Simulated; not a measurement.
# Run report: C4H12Ge, molecular dynamics (part 1 of 5)

System: C4H12Ge.
Method: RKS PBE/def2-SVP.

It belongs to a series of runs on one base structure; here: dynamics from the start. Figures and captions count atoms from 1; the log counts them from 0 in places.

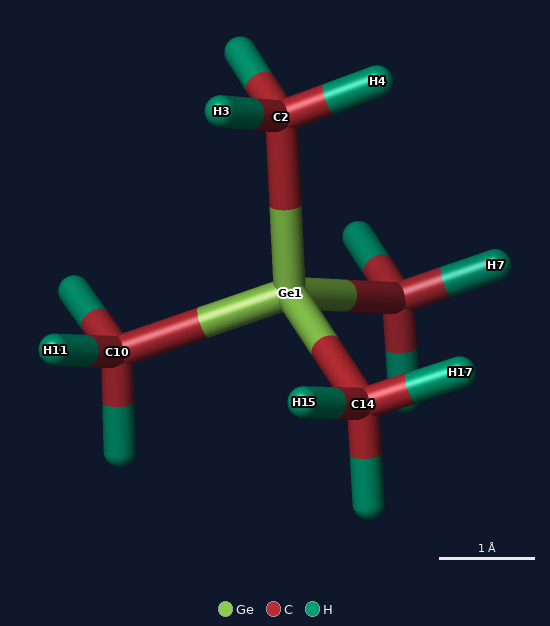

**Figure 1.** The structure as given in the input (stick view, seen at a tilt; atoms are numbered from 1 in the order of the input). Sticks mark near contacts. Bond lengths as drawn: C–Ge 1.98 Å and C–H 1.11 Å.

The input:
```yaml
crystal:
  periodic: [false, false, false]
  atoms:
    - { symbol: Ge, position_ang: [0.001381, -3.3e-05, 0.000818] }
    - { symbol: C, position_ang: [0.020668, -0.121482, 1.97277] }
    - { symbol: H, position_ang: [-1.011534, -0.178532, 2.37302] }
    - { symbol: H, position_ang: [0.570576, -1.024963, 2.304747] }
    - { symbol: H, position_ang: [0.514795, 0.766352, 2.415982] }
    - { symbol: C, position_ang: [1.856148, 0.101203, -0.672488] }
    - { symbol: H, position_ang: [2.432403, -0.796793, -0.371869] }
    - { symbol: H, position_ang: [1.869397, 0.166042, -1.779049] }
    - { symbol: H, position_ang: [2.37231, 0.994774, -0.267595] }
    - { symbol: C, position_ang: [-0.98928, 1.618391, -0.549485] }
    - { symbol: H, position_ang: [-2.033956, 1.584394, -0.180214] }
    - { symbol: H, position_ang: [-0.507928, 2.529834, -0.141601] }
    - { symbol: H, position_ang: [-1.015744, 1.706216, -1.654208] }
    - { symbol: C, position_ang: [-0.885831, -1.598185, -0.749023] }
    - { symbol: H, position_ang: [-1.929932, -1.675228, -0.384565] }
    - { symbol: H, position_ang: [-0.908452, -1.551444, -1.856368] }
    - { symbol: H, position_ang: [-0.346921, -2.520445, -0.452572] }
basis:
  gaussian: { orbitals: def2-SVP }
hamiltonian:
  xc: pbe
md:
  timestep: 0.5
  n_steps: 150
  ensemble: nvt_langevin
  temperature: 200.0
  initial_velocities: maxwell_boltzmann
  seed: 766315
  friction: 0.05
  masses: [{ species: H, mass: 2.014 }]
```

Launched with:
```bash
dft run input.yaml --threads 4 --pin off --max-ram 5120MiB --backend cpu --events-out ev --progress --plain --runs-dir out
```

The program's output:
```
Engine: dft, x86_64-unknown-linux-gnu
Functional definition: PBE
  parameter kappa = 0.804
  parameter beta = 0.06672455060314922
  exchange = pbe_x(kappa = kappa, mu = beta*pi^2/3)
  correlation = pbe_c(beta = beta)
1679 factors; their error is unknown
mean field evaluation 1: about -60814.9326 eV, gradient 9.8e1 eV
mean field evaluation 2: about -60788.3306 eV, gradient 1.3e2 eV
mean field evaluation 4: about -60837.6512 eV, gradient 3.6e0 eV
mean field evaluation 8: about -60837.6584 eV, gradient 2.2e-1 eV
mean field evaluation 16: about -60837.5871 eV, gradient 4.9e-5 eV
mean field -60837.58705158 eV, -2235.7400869480 hartree, gradient 4.9e-5 eV, S^2 0.000000; 0 other end points of the search recorded, 0 dependent functions left out
the calculation of the forces begins
reference -60837.58709187 eV, -2235.7400884285 hartree; 34, 34 occupied and 114, 114 virtual orbitals, 1679 factors
md step     0: t =     0.00 fs  T =   188.2 K  F+E_penalty+E_count = -60837.58705158 eV  E_kin = 0.413632 eV  (26 SCF iters)
these checks for a lower state are left out or cut short: starts, cluster_reference, orbital_swaps, neighbouring_geometries, increment
1679 factors; their error is unknown
mean field -60837.58005194 eV, -2235.7398297159 hartree, gradient 1.9e-5 eV, S^2 0.000000; 0 other end points of the search recorded, 0 dependent functions left out
the calculation of the forces begins
reference -60837.58009218 eV, -2235.7398311948 hartree; 34, 34 occupied and 114, 114 virtual orbitals, 1679 factors
md step     1: t =     0.50 fs  T =   176.8 K  F+E_penalty+E_count = -60837.58005194 eV  E_kin = 0.388458 eV  (28 SCF iters)
[... from here on the SCF iterations and repeated set-up lines of each step are left out, up to the last step ...]
md step     2: t =     1.00 fs  T =   151.8 K  F+E_penalty+E_count = -60837.56127364 eV  E_kin = 0.333483 eV  (29 SCF iters)
md step     3: t =     1.50 fs  T =   132.6 K  F+E_penalty+E_count = -60837.53570186 eV  E_kin = 0.291486 eV  (30 SCF iters)
md step     4: t =     2.00 fs  T =   122.2 K  F+E_penalty+E_count = -60837.50973568 eV  E_kin = 0.268554 eV  (30 SCF iters)
md step     5: t =     2.50 fs  T =   106.3 K  F+E_penalty+E_count = -60837.48732348 eV  E_kin = 0.233625 eV  (30 SCF iters)
md step     6: t =     3.00 fs  T =   105.3 K  F+E_penalty+E_count = -60837.46936564 eV  E_kin = 0.231386 eV  (29 SCF iters)
md step     7: t =     3.50 fs  T =    98.7 K  F+E_penalty+E_count = -60837.45873030 eV  E_kin = 0.216995 eV  (29 SCF iters)
md step     8: t =     4.00 fs  T =   104.9 K  F+E_penalty+E_count = -60837.45565910 eV  E_kin = 0.230559 eV  (29 SCF iters)
md step     9: t =     4.50 fs  T =   108.3 K  F+E_penalty+E_count = -60837.45840688 eV  E_kin = 0.238065 eV  (29 SCF iters)
md step    10: t =     5.00 fs  T =   110.8 K  F+E_penalty+E_count = -60837.46664610 eV  E_kin = 0.243373 eV  (30 SCF iters)
md step    11: t =     5.50 fs  T =   121.9 K  F+E_penalty+E_count = -60837.47750994 eV  E_kin = 0.267787 eV  (30 SCF iters)
md step    12: t =     6.00 fs  T =   127.2 K  F+E_penalty+E_count = -60837.48784088 eV  E_kin = 0.279447 eV  (29 SCF iters)
md step    13: t =     6.50 fs  T =   140.5 K  F+E_penalty+E_count = -60837.49203955 eV  E_kin = 0.308780 eV  (30 SCF iters)
md step    14: t =     7.00 fs  T =   124.3 K  F+E_penalty+E_count = -60837.48740765 eV  E_kin = 0.273200 eV  (30 SCF iters)
md step    15: t =     7.50 fs  T =   132.1 K  F+E_penalty+E_count = -60837.47531792 eV  E_kin = 0.290380 eV  (29 SCF iters)
md step    16: t =     8.00 fs  T =   113.4 K  F+E_penalty+E_count = -60837.45792072 eV  E_kin = 0.249113 eV  (29 SCF iters)
md step    17: t =     8.50 fs  T =    97.5 K  F+E_penalty+E_count = -60837.43780049 eV  E_kin = 0.214313 eV  (27 SCF iters)
md step    18: t =     9.00 fs  T =   106.6 K  F+E_penalty+E_count = -60837.41582827 eV  E_kin = 0.234344 eV  (29 SCF iters)
md step    19: t =     9.50 fs  T =   102.8 K  F+E_penalty+E_count = -60837.39156573 eV  E_kin = 0.225926 eV  (29 SCF iters)
md step    20: t =    10.00 fs  T =    93.3 K  F+E_penalty+E_count = -60837.36689504 eV  E_kin = 0.205104 eV  (30 SCF iters)
md step    21: t =    10.50 fs  T =    75.7 K  F+E_penalty+E_count = -60837.35119870 eV  E_kin = 0.166235 eV  (29 SCF iters)
md step    22: t =    11.00 fs  T =    70.1 K  F+E_penalty+E_count = -60837.34752817 eV  E_kin = 0.153960 eV  (29 SCF iters)
md step    23: t =    11.50 fs  T =    74.6 K  F+E_penalty+E_count = -60837.35393920 eV  E_kin = 0.163986 eV  (29 SCF iters)
md step    24: t =    12.00 fs  T =    86.9 K  F+E_penalty+E_count = -60837.36863732 eV  E_kin = 0.190980 eV  (30 SCF iters)
md step    25: t =    12.50 fs  T =   106.8 K  F+E_penalty+E_count = -60837.38734112 eV  E_kin = 0.234725 eV  (29 SCF iters)
md step    26: t =    13.00 fs  T =   126.2 K  F+E_penalty+E_count = -60837.40731727 eV  E_kin = 0.277290 eV  (29 SCF iters)
md step    27: t =    13.50 fs  T =   133.1 K  F+E_penalty+E_count = -60837.42713664 eV  E_kin = 0.292561 eV  (30 SCF iters)
md step    28: t =    14.00 fs  T =   131.6 K  F+E_penalty+E_count = -60837.44119612 eV  E_kin = 0.289146 eV  (30 SCF iters)
md step    29: t =    14.50 fs  T =   144.6 K  F+E_penalty+E_count = -60837.44748488 eV  E_kin = 0.317709 eV  (29 SCF iters)
md step    30: t =    15.00 fs  T =   144.8 K  F+E_penalty+E_count = -60837.44757653 eV  E_kin = 0.318293 eV  (29 SCF iters)
md step    31: t =    15.50 fs  T =   165.7 K  F+E_penalty+E_count = -60837.44270647 eV  E_kin = 0.364007 eV  (30 SCF iters)
md step    32: t =    16.00 fs  T =   156.9 K  F+E_penalty+E_count = -60837.43405695 eV  E_kin = 0.344860 eV  (29 SCF iters)
md step    33: t =    16.50 fs  T =   170.3 K  F+E_penalty+E_count = -60837.42269539 eV  E_kin = 0.374125 eV  (29 SCF iters)
md step    34: t =    17.00 fs  T =   176.5 K  F+E_penalty+E_count = -60837.40931924 eV  E_kin = 0.387860 eV  (28 SCF iters)
md step    35: t =    17.50 fs  T =   185.2 K  F+E_penalty+E_count = -60837.39872578 eV  E_kin = 0.406958 eV  (29 SCF iters)
md step    36: t =    18.00 fs  T =   188.1 K  F+E_penalty+E_count = -60837.38742749 eV  E_kin = 0.413275 eV  (29 SCF iters)
md step    37: t =    18.50 fs  T =   180.8 K  F+E_penalty+E_count = -60837.37512658 eV  E_kin = 0.397287 eV  (29 SCF iters)
md step    38: t =    19.00 fs  T =   186.6 K  F+E_penalty+E_count = -60837.36793065 eV  E_kin = 0.410062 eV  (29 SCF iters)
md step    39: t =    19.50 fs  T =   176.9 K  F+E_penalty+E_count = -60837.36379890 eV  E_kin = 0.388823 eV  (29 SCF iters)
md step    40: t =    20.00 fs  T =   168.8 K  F+E_penalty+E_count = -60837.36488243 eV  E_kin = 0.370880 eV  (29 SCF iters)
md step    41: t =    20.50 fs  T =   183.5 K  F+E_penalty+E_count = -60837.37506765 eV  E_kin = 0.403299 eV  (30 SCF iters)
md step    42: t =    21.00 fs  T =   182.1 K  F+E_penalty+E_count = -60837.38865423 eV  E_kin = 0.400110 eV  (29 SCF iters)
md step    43: t =    21.50 fs  T =   163.0 K  F+E_penalty+E_count = -60837.39911612 eV  E_kin = 0.358212 eV  (29 SCF iters)
md step    44: t =    22.00 fs  T =   218.4 K  F+E_penalty+E_count = -60837.40712972 eV  E_kin = 0.479902 eV  (30 SCF iters)
md step    45: t =    22.50 fs  T =   206.4 K  F+E_penalty+E_count = -60837.41128333 eV  E_kin = 0.453601 eV  (30 SCF iters)
md step    46: t =    23.00 fs  T =   200.6 K  F+E_penalty+E_count = -60837.40797097 eV  E_kin = 0.440707 eV  (29 SCF iters)
md step    47: t =    23.50 fs  T =   196.8 K  F+E_penalty+E_count = -60837.39368683 eV  E_kin = 0.432359 eV  (30 SCF iters)
md step    48: t =    24.00 fs  T =   186.3 K  F+E_penalty+E_count = -60837.36969683 eV  E_kin = 0.409313 eV  (29 SCF iters)
md step    49: t =    24.50 fs  T =   184.7 K  F+E_penalty+E_count = -60837.33870387 eV  E_kin = 0.405896 eV  (30 SCF iters)
md step    50: t =    25.00 fs  T =   154.0 K  F+E_penalty+E_count = -60837.30645038 eV  E_kin = 0.338393 eV  (29 SCF iters)
md step    51: t =    25.50 fs  T =   129.2 K  F+E_penalty+E_count = -60837.28124817 eV  E_kin = 0.283848 eV  (29 SCF iters)
md step    52: t =    26.00 fs  T =   123.3 K  F+E_penalty+E_count = -60837.26992215 eV  E_kin = 0.270978 eV  (29 SCF iters)
md step    53: t =    26.50 fs  T =   142.2 K  F+E_penalty+E_count = -60837.27246160 eV  E_kin = 0.312437 eV  (29 SCF iters)
md step    54: t =    27.00 fs  T =   151.8 K  F+E_penalty+E_count = -60837.28318169 eV  E_kin = 0.333552 eV  (28 SCF iters)
md step    55: t =    27.50 fs  T =   158.2 K  F+E_penalty+E_count = -60837.29712465 eV  E_kin = 0.347668 eV  (29 SCF iters)
md step    56: t =    28.00 fs  T =   136.2 K  F+E_penalty+E_count = -60837.30829852 eV  E_kin = 0.299198 eV  (28 SCF iters)
md step    57: t =    28.50 fs  T =   134.6 K  F+E_penalty+E_count = -60837.31644637 eV  E_kin = 0.295695 eV  (29 SCF iters)
md step    58: t =    29.00 fs  T =   138.5 K  F+E_penalty+E_count = -60837.32118114 eV  E_kin = 0.304377 eV  (30 SCF iters)
md step    59: t =    29.50 fs  T =   144.5 K  F+E_penalty+E_count = -60837.32094549 eV  E_kin = 0.317502 eV  (30 SCF iters)
md step    60: t =    30.00 fs  T =   126.2 K  F+E_penalty+E_count = -60837.31580254 eV  E_kin = 0.277264 eV  (30 SCF iters)
md step    61: t =    30.50 fs  T =   123.0 K  F+E_penalty+E_count = -60837.30731421 eV  E_kin = 0.270298 eV  (30 SCF iters)
md step    62: t =    31.00 fs  T =   117.0 K  F+E_penalty+E_count = -60837.29693753 eV  E_kin = 0.257184 eV  (30 SCF iters)
md step    63: t =    31.50 fs  T =   113.4 K  F+E_penalty+E_count = -60837.28579695 eV  E_kin = 0.249221 eV  (29 SCF iters)
md step    64: t =    32.00 fs  T =    90.3 K  F+E_penalty+E_count = -60837.27578283 eV  E_kin = 0.198414 eV  (29 SCF iters)
md step    65: t =    32.50 fs  T =   110.4 K  F+E_penalty+E_count = -60837.26886314 eV  E_kin = 0.242552 eV  (29 SCF iters)
md step    66: t =    33.00 fs  T =   107.0 K  F+E_penalty+E_count = -60837.26687802 eV  E_kin = 0.235201 eV  (29 SCF iters)
md step    67: t =    33.50 fs  T =    94.8 K  F+E_penalty+E_count = -60837.27110873 eV  E_kin = 0.208254 eV  (30 SCF iters)
md step    68: t =    34.00 fs  T =   106.0 K  F+E_penalty+E_count = -60837.28176652 eV  E_kin = 0.233003 eV  (30 SCF iters)
md step    69: t =    34.50 fs  T =   136.3 K  F+E_penalty+E_count = -60837.29798786 eV  E_kin = 0.299423 eV  (29 SCF iters)
md step    70: t =    35.00 fs  T =   158.0 K  F+E_penalty+E_count = -60837.31650017 eV  E_kin = 0.347231 eV  (30 SCF iters)
md step    71: t =    35.50 fs  T =   164.4 K  F+E_penalty+E_count = -60837.33394785 eV  E_kin = 0.361337 eV  (29 SCF iters)
md step    72: t =    36.00 fs  T =   155.4 K  F+E_penalty+E_count = -60837.34588002 eV  E_kin = 0.341452 eV  (29 SCF iters)
md step    73: t =    36.50 fs  T =   179.0 K  F+E_penalty+E_count = -60837.35426578 eV  E_kin = 0.393433 eV  (30 SCF iters)
md step    74: t =    37.00 fs  T =   188.2 K  F+E_penalty+E_count = -60837.35977147 eV  E_kin = 0.413586 eV  (30 SCF iters)
md step    75: t =    37.50 fs  T =   193.5 K  F+E_penalty+E_count = -60837.36324331 eV  E_kin = 0.425144 eV  (28 SCF iters)
md step    76: t =    38.00 fs  T =   200.1 K  F+E_penalty+E_count = -60837.36679783 eV  E_kin = 0.439743 eV  (29 SCF iters)
md step    77: t =    38.50 fs  T =   231.9 K  F+E_penalty+E_count = -60837.36825283 eV  E_kin = 0.509607 eV  (29 SCF iters)
md step    78: t =    39.00 fs  T =   238.3 K  F+E_penalty+E_count = -60837.36586445 eV  E_kin = 0.523692 eV  (29 SCF iters)
md step    79: t =    39.50 fs  T =   229.2 K  F+E_penalty+E_count = -60837.35734620 eV  E_kin = 0.503615 eV  (29 SCF iters)
md step    80: t =    40.00 fs  T =   234.3 K  F+E_penalty+E_count = -60837.34723875 eV  E_kin = 0.514829 eV  (28 SCF iters)
md step    81: t =    40.50 fs  T =   226.4 K  F+E_penalty+E_count = -60837.33985489 eV  E_kin = 0.497598 eV  (28 SCF iters)
md step    82: t =    41.00 fs  T =   208.7 K  F+E_penalty+E_count = -60837.33586714 eV  E_kin = 0.458492 eV  (28 SCF iters)
md step    83: t =    41.50 fs  T =   210.7 K  F+E_penalty+E_count = -60837.33265620 eV  E_kin = 0.463104 eV  (28 SCF iters)
md step    84: t =    42.00 fs  T =   205.4 K  F+E_penalty+E_count = -60837.32688320 eV  E_kin = 0.451422 eV  (28 SCF iters)
md step    85: t =    42.50 fs  T =   201.4 K  F+E_penalty+E_count = -60837.31759394 eV  E_kin = 0.442665 eV  (28 SCF iters)
md step    86: t =    43.00 fs  T =   185.4 K  F+E_penalty+E_count = -60837.30626866 eV  E_kin = 0.407329 eV  (28 SCF iters)
md step    87: t =    43.50 fs  T =   188.4 K  F+E_penalty+E_count = -60837.29448722 eV  E_kin = 0.413973 eV  (29 SCF iters)
md step    88: t =    44.00 fs  T =   203.1 K  F+E_penalty+E_count = -60837.28312780 eV  E_kin = 0.446310 eV  (29 SCF iters)
md step    89: t =    44.50 fs  T =   190.2 K  F+E_penalty+E_count = -60837.27374139 eV  E_kin = 0.417975 eV  (28 SCF iters)
md step    90: t =    45.00 fs  T =   189.2 K  F+E_penalty+E_count = -60837.26795973 eV  E_kin = 0.415714 eV  (28 SCF iters)
md step    91: t =    45.50 fs  T =   199.4 K  F+E_penalty+E_count = -60837.26393051 eV  E_kin = 0.438257 eV  (28 SCF iters)
md step    92: t =    46.00 fs  T =   198.6 K  F+E_penalty+E_count = -60837.25928185 eV  E_kin = 0.436343 eV  (28 SCF iters)
md step    93: t =    46.50 fs  T =   208.1 K  F+E_penalty+E_count = -60837.25655748 eV  E_kin = 0.457379 eV  (28 SCF iters)
md step    94: t =    47.00 fs  T =   199.2 K  F+E_penalty+E_count = -60837.25628836 eV  E_kin = 0.437814 eV  (28 SCF iters)
md step    95: t =    47.50 fs  T =   205.1 K  F+E_penalty+E_count = -60837.25875334 eV  E_kin = 0.450644 eV  (27 SCF iters)
md step    96: t =    48.00 fs  T =   201.1 K  F+E_penalty+E_count = -60837.26411394 eV  E_kin = 0.441951 eV  (28 SCF iters)
md step    97: t =    48.50 fs  T =   206.2 K  F+E_penalty+E_count = -60837.27081957 eV  E_kin = 0.453009 eV  (28 SCF iters)
md step    98: t =    49.00 fs  T =   195.5 K  F+E_penalty+E_count = -60837.27787334 eV  E_kin = 0.429628 eV  (29 SCF iters)
md step    99: t =    49.50 fs  T =   213.8 K  F+E_penalty+E_count = -60837.28386233 eV  E_kin = 0.469838 eV  (29 SCF iters)
md step   100: t =    50.00 fs  T =   197.1 K  F+E_penalty+E_count = -60837.28650584 eV  E_kin = 0.433211 eV  (29 SCF iters)
md step   101: t =    50.50 fs  T =   193.8 K  F+E_penalty+E_count = -60837.28608292 eV  E_kin = 0.425853 eV  (29 SCF iters)
md step   102: t =    51.00 fs  T =   186.2 K  F+E_penalty+E_count = -60837.28403070 eV  E_kin = 0.409170 eV  (29 SCF iters)
md step   103: t =    51.50 fs  T =   168.9 K  F+E_penalty+E_count = -60837.27977995 eV  E_kin = 0.371039 eV  (28 SCF iters)
md step   104: t =    52.00 fs  T =   165.0 K  F+E_penalty+E_count = -60837.27605174 eV  E_kin = 0.362545 eV  (28 SCF iters)
md step   105: t =    52.50 fs  T =   162.8 K  F+E_penalty+E_count = -60837.27656722 eV  E_kin = 0.357689 eV  (29 SCF iters)
md step   106: t =    53.00 fs  T =   175.2 K  F+E_penalty+E_count = -60837.28099980 eV  E_kin = 0.385065 eV  (29 SCF iters)
md step   107: t =    53.50 fs  T =   180.0 K  F+E_penalty+E_count = -60837.28665563 eV  E_kin = 0.395634 eV  (29 SCF iters)
md step   108: t =    54.00 fs  T =   172.6 K  F+E_penalty+E_count = -60837.29247742 eV  E_kin = 0.379334 eV  (29 SCF iters)
md step   109: t =    54.50 fs  T =   204.0 K  F+E_penalty+E_count = -60837.29580736 eV  E_kin = 0.448215 eV  (29 SCF iters)
md step   110: t =    55.00 fs  T =   191.3 K  F+E_penalty+E_count = -60837.29427680 eV  E_kin = 0.420475 eV  (30 SCF iters)
md step   111: t =    55.50 fs  T =   202.9 K  F+E_penalty+E_count = -60837.29085528 eV  E_kin = 0.445750 eV  (29 SCF iters)
md step   112: t =    56.00 fs  T =   201.0 K  F+E_penalty+E_count = -60837.28525637 eV  E_kin = 0.441709 eV  (30 SCF iters)
md step   113: t =    56.50 fs  T =   188.4 K  F+E_penalty+E_count = -60837.27749141 eV  E_kin = 0.414098 eV  (30 SCF iters)
md step   114: t =    57.00 fs  T =   196.7 K  F+E_penalty+E_count = -60837.26949513 eV  E_kin = 0.432198 eV  (28 SCF iters)
md step   115: t =    57.50 fs  T =   199.3 K  F+E_penalty+E_count = -60837.26052756 eV  E_kin = 0.437871 eV  (29 SCF iters)
md step   116: t =    58.00 fs  T =   198.0 K  F+E_penalty+E_count = -60837.24929514 eV  E_kin = 0.435099 eV  (28 SCF iters)
md step   117: t =    58.50 fs  T =   187.4 K  F+E_penalty+E_count = -60837.23733894 eV  E_kin = 0.411759 eV  (29 SCF iters)
md step   118: t =    59.00 fs  T =   201.2 K  F+E_penalty+E_count = -60837.22413133 eV  E_kin = 0.442099 eV  (28 SCF iters)
md step   119: t =    59.50 fs  T =   210.3 K  F+E_penalty+E_count = -60837.20615539 eV  E_kin = 0.462226 eV  (28 SCF iters)
```

Cost: the PBE/def2-SVP dynamics run behind this (17 atoms in its input) took 3.2 min of wall time on 4 threads of Intel Xeon Platinum 8488C (Sapphire Rapids), with a peak memory of 0.23 GiB. The host was shared, so the time is rough. The program was a development build.
